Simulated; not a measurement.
# Ti2O2F3: from the start to rest, part 2 of 2

The start is Ti2O2F3, a known structure type filled with other elements, at an estimated volume. Where does it settle when we relax the atoms in a fixed cell, and what is it like there?

DFT, PBE, with U_eff = 6.12 eV on Ti d, collinear spin, plane waves, PAW. Relaxing the atoms in a fixed cell. Earlier steps stand in the parts before.

## 4. More of the same log

Output, continued:

```text
SCF iter   1: F=—  HF=-17119.836917 eV  |F-HF|=—  |Δ(HF+E_count)|=         —  Δρ=1.10e-3 (↑1.10e-3 ↓7.51e-4)  dr2=2.48e-3  dr2_m=3.49e-4  M=2.000 μB ∫|m|=2.204 μB  β_m=0.30  ethr=2.50e-5  ⟨swp⟩=2.0  Hψ=9847  notcnv=0  defer=616
preconditioner: auto → Resta (q_TF=auto, 2.535 Å⁻¹)  ε∞=5.6  [insulator: Δε(μ)=3.176 eV  Ē_g=11.773 eV  σ=0.133 eV  W_gap=1.00  n_scr=38 (ndim 8)  ℏωp=25.3 eV  f_vac=0.105  D(μ)=0.00/eV (n_scr^D=0)  ε∞_Penn≈5.6]
spin=Collinear: Resta preconditioning applied to the charge; magnetization (m = ρ↑ − ρ↓) channel mixes plain (no charge-response kernel on spin).
SCF iter   2: F=—  HF=-17119.836816 eV  |F-HF|=—  |Δ(HF+E_count)|=   1.02e-4  S|Δr|=    0.00e0  Δρ=7.65e-4 (↑7.65e-4 ↓5.27e-4)  dr2=1.11e-3  dr2_m=1.81e-4  M=2.000 μB ∫|m|=2.204 μB  β_m=0.59  ethr=2.17e-6  ⟨swp⟩=1.0  Hψ=6266  notcnv=0  defer=595
SCF iter   3: F=—  HF=-17119.836842 eV  |F-HF|=—  |Δ(HF+E_count)|=   2.62e-5  S|Δr|=    0.00e0  Δρ=1.83e-4 (↑1.83e-4 ↓1.63e-4)  dr2=1.54e-4  dr2_m=6.13e-6  M=2.000 μB ∫|m|=2.204 μB  β_m=0.56  ethr=9.76e-7  ⟨swp⟩=2.0  Hψ=7948  notcnv=0  defer=595
SCF iter   4: F=—  HF=-17119.836843 eV  |F-HF|=—  |Δ(HF+E_count)|=   7.57e-7  S|Δr|=    0.00e0  Δρ=7.75e-5 (↑7.75e-5 ↓4.69e-5)  dr2=1.29e-5  dr2_m=1.60e-6  M=2.000 μB ∫|m|=2.204 μB  β_m=0.78  ethr=1.35e-7  ⟨swp⟩=2.0  Hψ=7077  notcnv=0  defer=595
SCF iter   5: F=—  HF=-17119.836979 eV  |F-HF|=—  |Δ(HF+E_count)|=   1.36e-4  S|Δr|=    0.00e0  Δρ=6.13e-5 (↑6.13e-5 ↓2.62e-5)  dr2=5.16e-6  dr2_m=1.33e-6  M=2.000 μB ∫|m|=2.204 μB  β_m=0.89  ethr=1.13e-8  ⟨swp⟩=2.0  Hψ=8236  notcnv=0  defer=595
SCF iter   6: F=—  HF=-17119.837002 eV  |F-HF|=—  |Δ(HF+E_count)|=   2.31e-5  S|Δr|=    0.00e0  Δρ=5.66e-5 (↑5.66e-5 ↓1.97e-5)  dr2=3.71e-6  dr2_m=1.19e-6  M=2.000 μB ∫|m|=2.205 μB  β_m=0.95  ethr=4.53e-9  ⟨swp⟩=2.2  Hψ=8540  notcnv=0  defer=595
SCF iter   7: F=—  HF=-17119.837037 eV  |F-HF|=—  |Δ(HF+E_count)|=   3.55e-5  S|Δr|=    0.00e0  Δρ=4.99e-5 (↑4.99e-5 ↓1.38e-5)  dr2=2.53e-6  dr2_m=9.66e-7  M=2.000 μB ∫|m|=2.205 μB  β_m=0.27  ethr=3.26e-9  ⟨swp⟩=2.5  Hψ=8768  notcnv=0  defer=595
SCF iter   8: F=—  HF=-17119.837067 eV  |F-HF|=—  |Δ(HF+E_count)|=   2.92e-5  S|Δr|=    0.00e0  Δρ=4.38e-5 (↑4.38e-5 ↓7.01e-6)  dr2=1.50e-6  dr2_m=7.98e-7  M=2.000 μB ∫|m|=2.205 μB  β_m=0.29  ethr=2.22e-9  ⟨swp⟩=2.5  Hψ=8771  notcnv=0  defer=595
SCF iter   9: F=—  HF=-17119.837121 eV  |F-HF|=—  |Δ(HF+E_count)|=   5.42e-5  S|Δr|=    0.00e0  Δρ=3.39e-5 (↑3.39e-5 ↓7.47e-6)  dr2=9.51e-7  dr2_m=4.75e-7  M=2.000 μB ∫|m|=2.205 μB  β_m=0.59  ethr=1.31e-9  ⟨swp⟩=3.3  Hψ=10492  notcnv=0  defer=595
SCF iter  10: F=—  HF=-17119.837188 eV  |F-HF|=—  |Δ(HF+E_count)|=   6.70e-5  S|Δr|=    0.00e0  Δρ=1.84e-5 (↑1.84e-5 ↓8.05e-6)  dr2=4.72e-7  dr2_m=1.26e-7  M=2.000 μB ∫|m|=2.204 μB  β_m=0.88  ethr=8.34e-10  ⟨swp⟩=3.5  Hψ=13580  notcnv=0  defer=595
SCF iter  11: F=—  HF=-17119.837196 eV  |F-HF|=—  |Δ(HF+E_count)|=   7.89e-6  S|Δr|=    0.00e0  Δρ=1.28e-5 (↑1.28e-5 ↓4.58e-6)  dr2=1.72e-7  dr2_m=5.92e-8  M=2.000 μB ∫|m|=2.204 μB  β_m=0.94  ethr=4.14e-10  ⟨swp⟩=3.5  Hψ=14419  notcnv=0  defer=594
SCF iter  12: F=—  HF=-17119.837198 eV  |F-HF|=—  |Δ(HF+E_count)|=   1.83e-6  S|Δr|=    0.00e0  Δρ=1.09e-5 (↑1.09e-5 ↓6.62e-6)  dr2=2.53e-7  dr2_m=3.31e-8  M=2.000 μB ∫|m|=2.204 μB  β_m=0.97  ethr=8.77e-11  ⟨swp⟩=13.7  Hψ=38866  notcnv=0
SCF iter  13: F=—  HF=-17119.837198 eV  |F-HF|=—  |Δ(HF+E_count)|=   8.16e-7  S|Δr|=    0.00e0  Δρ=8.29e-6 (↑8.29e-6 ↓5.00e-6)  dr2=1.60e-7  dr2_m=2.03e-8  M=2.000 μB ∫|m|=2.204 μB  β_m=0.98  ethr=1.51e-10  ⟨swp⟩=2.5  Hψ=8893  notcnv=0
SCF iter  14: F=—  HF=-17119.837199 eV  |F-HF|=—  |Δ(HF+E_count)|=   5.80e-7  S|Δr|=    0.00e0  Δρ=7.30e-6 (↑7.30e-6 ↓5.23e-6)  dr2=1.93e-7  dr2_m=9.78e-9  M=2.000 μB ∫|m|=2.204 μB  β_m=0.99  ethr=1.41e-10  ⟨swp⟩=2.5  Hψ=8732  notcnv=0
iter 15 did not close the SCF: its close was put off for a magnetic moment that had not settled (scf_convergence_deferred on its scf_iter line)
SCF iter  15: F=-17119.837199 eV  HF=-17119.837199 eV  |F-HF|=4.31e-8  |Δ(HF+E_count)|=   4.31e-7  S|Δr|=    0.00e0  Δρ=5.22e-6 (↑5.22e-6 ↓4.08e-6)  dr2=9.20e-8  dr2_m=4.64e-9  M=2.000 μB ∫|m|=2.204 μB  β_m=1.00  ethr=8.77e-11  ⟨swp⟩=7.1  Hψ=33229  notcnv=0
SCF iter  16: F=-17119.837199 eV  HF=-17119.837199 eV  |F-HF|=8.49e-9  |Δ(HF+E_count)|=   6.54e-8  S|Δr|=    0.00e0  Δρ=3.60e-6 (↑3.60e-6 ↓2.21e-6)  dr2=2.92e-8  dr2_m=3.83e-9  M=2.000 μB ∫|m|=2.204 μB  ethr=8.07e-11  ⟨swp⟩=6.0  Hψ=29117  notcnv=0
SCF 13 converged in 16 iterations: F = -17119.837199 eV  dr2 = 2.92e-8
relax step  12: F+E_penalty+E_count = -17119.83719944 eV  Δ(F+E_penalty+E_count) = -8.674e-4 eV  max|allowed force component| = 2.600e-2 eV/Å  Δτ_max = 0.0122 Å  (16 SCF iters, accepted)
SCF converged after 16 iterations
Stability not checked: this state was not tested for a lower state beside it, because cold or Methfessel-Paxton smearing, or corrected tetrahedra, fill the levels in a way that the test cannot read (fill_not_monotonic; see scf.lower_state_search)
Magnetization: 2.0000 μB (58.0000 up, 56.0000 down)
Absolute magnetization: 2.1778 μB (∫|ρ↑−ρ↓|, with the PAW one-centre terms)
Spin contamination: 0.0059 ħ² per cell (⟨S²⟩ above its minimum at these occupations)
Per-site moments (μB) at R_I (Å): [(0.7189021870949821, 0.8070164660692765), (0.013908509070297923, 0.7716907794873428), (0.013893123295490225, 0.7714386427205571), (0.718743780577984, 0.8068617725669157), (-0.008302997205891798, 0.8070164660692765), (-0.0005139613452557698, 0.7853987944114534), (-0.0005135743936944601, 0.7852650091834626), (-0.008316334569379856, 0.8068617725669157), (0.0029513379927295683, 0.8256193045682603), (0.002950196373827198, 0.8257204872618084), (-0.006268382676518563, 0.7716907794873428), (-0.01972520968012137, 0.7731711991516047), (-0.019730702269534106, 0.7731175069602163), (-0.006259833912434434, 0.7714386427205571)]
Free energy (F): -17119.837199 eV
Harris-Foulkes:  -17119.837199 eV  (|F-HF|=8.49e-9)
Internal energy: -17119.837199 eV  (E = F + TS)
E sigma→0 (E₀):  -17119.837199 eV
Fermi energy:    7.127264 eV
Step filling:    the computed levels leave a gap of 3.1633 eV = 23.9 smearing widths at the electron count; against every level under it full and every level over it empty, smearing changes F+E_penalty+E_count by +1.44e-65 meV and its σ→0 estimate by -2.31e-62 meV
--- Per-component energies (eV) ---
  E_band       = -1238.009092
  E_kinetic    = 3010.187318
  E_local      = -9385.096947  (includes V_loc(G=0)·N_el)
  E_nonlocal   = 644.952719
  E_hartree    = 3582.279661
  E_xc         = -1162.452977
  E_vxc        = -1475.569364  (∫ρ·V_xc dr)
  E_hubbard    = 14.622326  (on-site DFT+U / exact-exchange correction)
  E_vhub       = 5.264296  (the Hubbard potential's part of the band-sum identity)
  E_paw        = -6013.740951  (= ΣΔE_a)
  E_vpaw       = -1202.332875  (= ΣTr[D̂ρ^β])
  E_aug_tail   = 0.022866  (compensation charges beyond the density's cutoff)
  E_ewald      = -7810.611213
  E_smearing   = 0.000000  (= −TS)
  E_closure    = -0.000000  (closes the sum)
  Σ components = -17119.837199   (vs F -17119.837199, Δ=0.00e0)
--- Forces (eV/Å), atoms counted from 1 ---
  atom   1  Ti     0.01440922    -0.01205204     0.00280774
  atom   2  Ti     0.01031391     0.01113931     0.00561738
  atom   3  Ti    -0.00157647    -0.00797005     0.00149105
  atom   4  Ti     0.01419765     0.00786273     0.00804277
  atom   5  F     -0.00104026    -0.00536765     0.00266042
  atom   6  F     -0.00646888     0.01012131     0.01081266
  atom   7  F     -0.00129090    -0.00502544     0.00771370
  atom   8  F     -0.00482521     0.00862290     0.00432586
  atom   9  F     -0.00261890    -0.00043465     0.01346368
  atom  10  F     -0.00190910     0.00005522     0.01401162
  atom  11  O     -0.01387922    -0.02600002    -0.02090511
  atom  12  O      0.00234929     0.00891602    -0.01627746
  atom  13  O     -0.00152965    -0.00784303    -0.01188491
  atom  14  O     -0.00613135     0.01796504    -0.02183655
  max |Σ_I F_I| component: 4.28e-5 eV/Å
--- Stress (GPa, compression-positive) ---
       -3.963378      -0.006412      -2.435790
       -0.006409      -6.180466      -0.005638
       -2.435788      -0.005639       1.428406
  P = ⅓ Tr σ = -2.9051 GPa (-29.051 kbar)
--- Band table (eV; the first three rows and the last of 72) ---
  k-point 0 ↑: bands = ["-53.1562", "-53.1512", "-52.1310", "-52.1271", "-29.4102", "-29.4052", "-29.3211", "-29.2938", "-29.2805", "-29.2660", "-28.5849", "-28.5537", "-28.2380", "-28.2241", "-28.1814", "-28.1669", "-16.6991", "-16.4770", "-16.3222", "-16.2525", "-16.2159", "-16.1474", "-11.2663", "-10.8587", "-10.7146", "-10.6378", "0.3174", "0.3903", "0.4463", "0.7127", "0.8315", "0.9325", "1.1039", "1.2488", "1.3683", "1.5216", "1.6055", "1.7870", "1.9906", "2.0619", "2.3036", "2.5247", "2.6369", "2.7771", "2.8961", "2.9024", "3.0627", "3.1061", "3.1144", "3.3220", "3.5041", "3.5474", "3.7132", "4.1808", "4.3834", "4.8351", "5.0349", "5.2351", "8.6788", "8.7576", "8.8484", "8.9639", "9.2117", "9.3621", "9.6612", "9.7044", "9.7805", "9.8106", "10.2293", "10.2465", "10.2686", "10.8634", "11.2092", "11.4014", "11.5043"]
[... 3 lines left out ...]
Occupation matrices written to <dir>
--- Relaxed structure (12 steps of the walk, 12 accepted, 0 SCFs on fresh bases) ---
  F+E_penalty+E_count = -17119.83719944 eV   max|allowed force component| = 2.600e-2 eV/Å
  atoms:
    - { symbol: Ti, position: [0.6126897296026028, 0.26320334541954904, 0.29171552041568266] }
    - { symbol: Ti, position: [0.935876899355452, 0.24129649584919238, 0.6867097888394901] }
    - { symbol: Ti, position: [0.3787136132147749, 0.7413383310953358, 0.6866804641985456] }
    - { symbol: Ti, position: [0.09701751615121743, 0.7632183119848797, 0.29172111457322547] }
    - { symbol: F, position: [0.4695976155232009, 0.9427760143160496, 0.2094933138894036] }
    - { symbol: F, position: [0.6587421443461163, 0.5254469648368779, 0.7965823854981923] }
    - { symbol: F, position: [0.5459734985152892, 0.025423307007667706, 0.7965289908505706] }
    - { symbol: F, position: [0.32215951072052335, 0.44279796656395576, 0.20955440097333936] }
    - { symbol: F, position: [0.8993333678901809, 0.26947802577321317, -0.009642518675431465] }
    - { symbol: F, position: [0.11164384874615459, 0.76950986384512, -0.009619334297577622] }
    - { symbol: O, position: [0.26003614705205275, 0.39567226223362495, 0.6021918758364145] }
    - { symbol: O, position: [0.8840405149978887, 0.11073895996918344, 0.42118411262868893] }
    - { symbol: O, position: [0.6960854687809551, 0.6107969622836152, 0.421194626402147] }
    - { symbol: O, position: [0.13917039582360813, 0.8956286588906313, 0.6021511074241179] }
--- Löwdin populations: 14 sites ---
  site symbol       q [e]    m [muB]
     0     Ti     10.3565     1.0006
     1     Ti     10.2928     0.0244
     2     Ti     10.2931     0.0244
     3     Ti     10.3567     1.0006
     4      F      7.5431    -0.0084
     5      F      7.5095    -0.0005
     6      F      7.5094    -0.0005
     7      F      7.5431    -0.0084
     8      F      7.5393     0.0034
     9      F      7.5394     0.0034
    10      O      6.7605    -0.0059
    11      O      6.7824    -0.0246
    12      O      6.7824    -0.0246
    13      O      6.7604    -0.0059
  spilling = 0.003784 (of n_electrons = 114.000000)
--- Bader charges: 14 sites ---
  site symbol  charge [e]  shift [e]    m [muB]
     0     Ti      2.2287     0.0007     0.9364
     1     Ti      2.5017     0.0045     0.0188
     2     Ti      2.5016     0.0045     0.0188
     3     Ti      2.2288     0.0007     0.9364
     4      F     -0.7719     0.0003     0.0089
     5      F     -0.7328     0.0007     0.0008
     6      F     -0.7328     0.0007     0.0008
     7      F     -0.7719     0.0003     0.0089
     8      F     -0.7675     0.0003     0.0202
     9      F     -0.7676     0.0003     0.0202
    10      O     -1.2205     0.0019     0.0107
    11      O     -1.2376     0.0019     0.0042
    12      O     -1.2376     0.0019     0.0042
    13      O     -1.2205     0.0019     0.0107
  estimated error of the sums over rays = 5.3e-4 e
```

Wall time 42 min (2 threads of Arm Neoverse V1, shared host); peak memory 1.1 GiB.

The steps of the relaxation:

```
step  energy from step 1 (eV/cell)  largest force component (eV/Å)
   1                        0.0000                          2.8706
   2                       -1.7533                          1.8677
   3                       -2.1118                          1.2114
   4                       -2.4284                          0.4922
   5                       -2.4466                          1.2992
   6                       -2.5602                          0.3725
   7                       -2.5809                          0.2910
   8                       -2.6379                          0.2518
   9                       -2.6604                          0.2013
  10                       -2.6630                          0.1253
  11                       -2.6712                          0.0442
  12                       -2.6720                          0.0260
```

Step 1 is the start, which the program shook by about 0.01 Å to leave a possible saddle point.

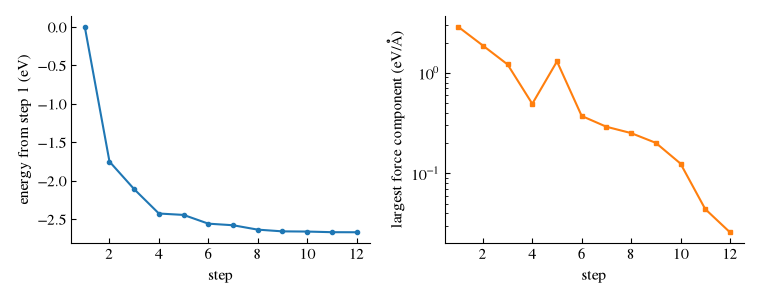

How energy and force went from step to step.

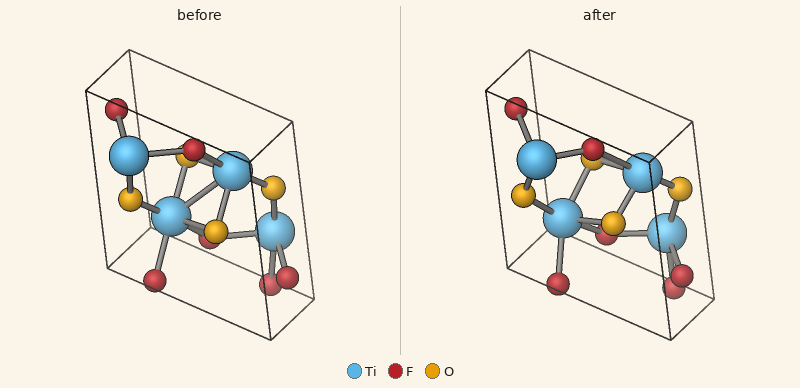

The structure before (left) and after (right), drawn at the same scale. Each atom of the cell is drawn once.

The largest move, 0.36 Å, is shared by several atoms, O12 among them.

## 5. States by energy

States per cell by energy window, from dos.tsv and pdos.tsv (tetrahedra; eV from the Fermi level):

```
from    to  total    up  down    F p   O p  Ti d
-7.0  -6.0  12.91  6.93  6.00   9.58  1.07  1.64
-6.0  -5.0  12.99  6.34  6.66   7.65  3.41  1.63
-5.0  -4.0  16.55  8.15  8.39  11.42  3.65  1.16
-4.0  -3.0  12.82  6.58  6.24   4.29  6.84  1.42
-3.0  -2.0   5.33  2.61  2.72   0.53  3.97  0.78
-2.0  -1.0   1.39  1.39  0.00   0.12  0.76  0.50
-1.0   0.0   0.00  0.00  0.00   0.00  0.00  0.00
 0.0   1.0   0.00  0.00  0.00   0.00  0.00  0.00
 1.0   2.0   7.70  4.00  3.69   0.30  0.36  6.74
 2.0   3.0  10.71  6.54  4.19   0.41  0.83  8.87
 3.0   4.0  10.08  4.28  5.79   0.42  0.89  8.10
```

On the mesh the valence top lies at -1.67 eV and the conduction bottom at 1.49 eV on this scale.

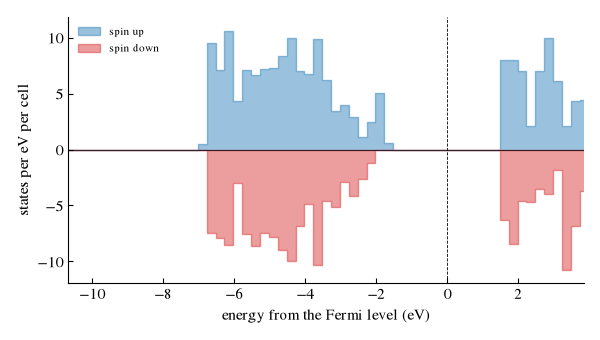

Density of states by spin, in bins of 0.25 eV.

## 6. Charges and moments

By element, from the tables in the log (a charge is positive for electrons lost): Löwdin charges also hold the electrons that the projection spills.

```
element  atoms  Bader charge (e)  Bader volume (Å³)  Löwdin charge (e)  Bader moment, size (μB)
     Ti      4    +2.23 to +2.50         7.3 to 8.9     +1.64 to +1.71             0.02 to 0.94
      F      6    -0.77 to -0.73       14.5 to 14.8     -0.54 to -0.51             0.00 to 0.02
      O      4    -1.24 to -1.22       14.1 to 14.4     -0.78 to -0.76             0.00 to 0.01
```

The Löwdin projection spills 0.4 % of the electrons and depends on the orbitals chosen; where it disagrees with Bader's partition, neither is an observable.

Occupation eigenvalues of the Hubbard shells:

```
atom  shell  spin               eigenvalues
 Ti1      d    up  0.07 0.08 0.14 0.21 0.99
 Ti1      d  down  0.04 0.07 0.07 0.13 0.19
 Ti2      d    up  0.12 0.14 0.19 0.25 0.28
 Ti2      d  down  0.12 0.14 0.17 0.25 0.27
 Ti3      d    up  0.12 0.14 0.19 0.25 0.28
 Ti3      d  down  0.12 0.14 0.17 0.25 0.27
 Ti4      d    up  0.07 0.08 0.14 0.21 0.99
 Ti4      d  down  0.04 0.07 0.07 0.13 0.19
```

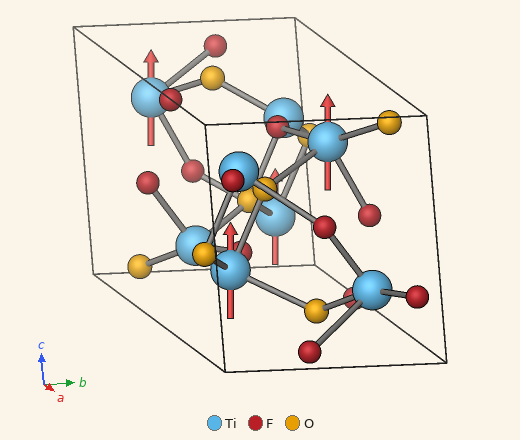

Site moments over 0.3 μB, as arrows (short ones can be hidden in their spheres; values hang on how the density is shared out, so they can differ from the log's spheres): up red, down blue; without spin-orbit coupling their axis is free, so they are drawn up the page.

## 7. Fields in real space

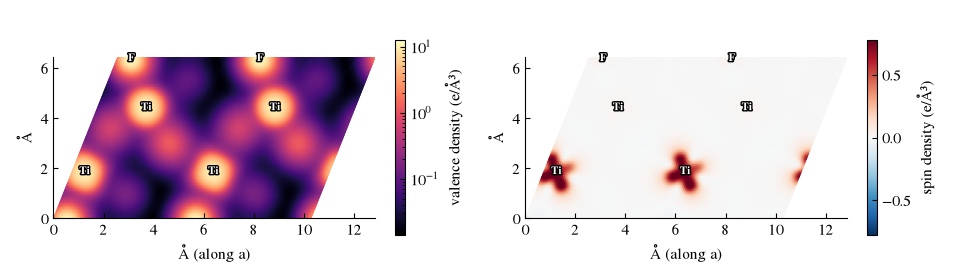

Valence density (left, log scale) and spin density (right) in the plane spanned by a and c at height 0.741 along b (axes of the input's cell); atoms within 0.2 Å are lettered, 2×1 cells. Inside the augmentation spheres the fields are the smooth ones.

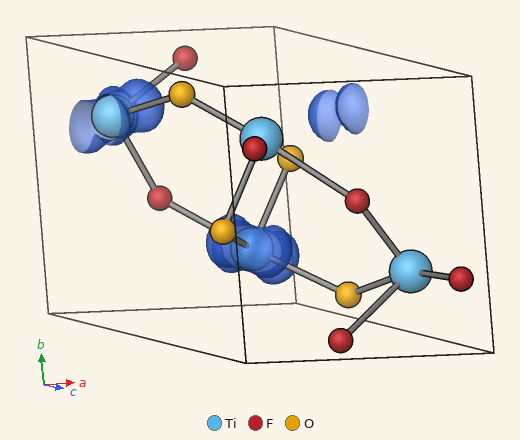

Spin density at ±0.12 e/Å³ in one cell: up blue, down orange.

At the density minimum on some short contacts:

```
contact  length (Å)  minimum at (fraction)  density (e/Å³)  ELF
Ti3–O14       1.870   deep in a PAW sphere               –    –
 Ti3–F7       1.904   deep in a PAW sphere               –    –
```

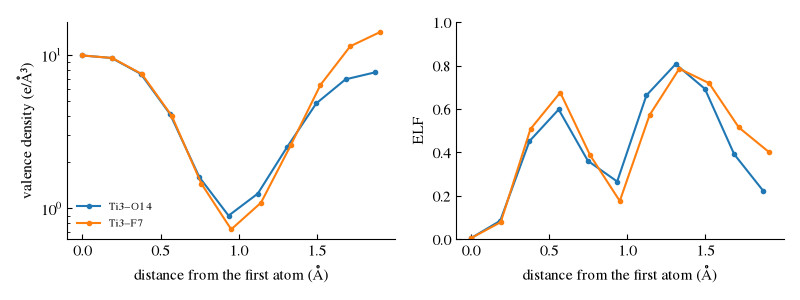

Smooth valence density and ELF along the contacts, at tenths of each length.

## 8. Results

This closing draws on all 2 parts.

| quantity | value |
| --- | --- |
| moves | 11 |
| energy gained | 190.9 meV/atom |
| largest move | 0.36 Å (O) |
| space group (0.01 Å), before / after | C2/c / Cc |
| pressure left in the fixed cell | -2.9 GPa |
| gap (mesh) | 3.16 eV, indirect |
| least direct gap | 3.24 eV |
| gap on the mesh, spin up / down | 3.16 / 3.59 eV |
| Bader charges | Ti +2.23 to +2.50, F -0.77 to -0.73, O -1.24 to -1.22 e |
| net moment | 2.00 μB per cell |
| largest moment | 0.94 μB on Ti (Bader basin) |

In words: In the fixed cell the largest move of an atom is 0.36 Å; the energy fell by 190.9 meV per atom. The fixed cell still holds a mean pressure of -2.9 GPa, from stresses of opposite sign along its axes, so its shape would change if let free. Within 0.01 Å the space group went from C2/c to Cc. It is gapped: 3.16 eV, with the least direct gap at 3.24 eV; within 0.7 eV of the edges the states project mainly on O p (60 %) and Ti d (31 %) below and Ti d (86 %) above. By Bader's partition Ti gives up most (+2.37 e) and O takes most (-1.23 e). Spin sits mostly on Ti (0.94 μB); the arrangement is parallel, with 2.00 μB net per cell.

Caveats: the program displaced the start to leave a saddle point; one start, so the state may not be the lowest; the SCF threshold is loose for a stress.
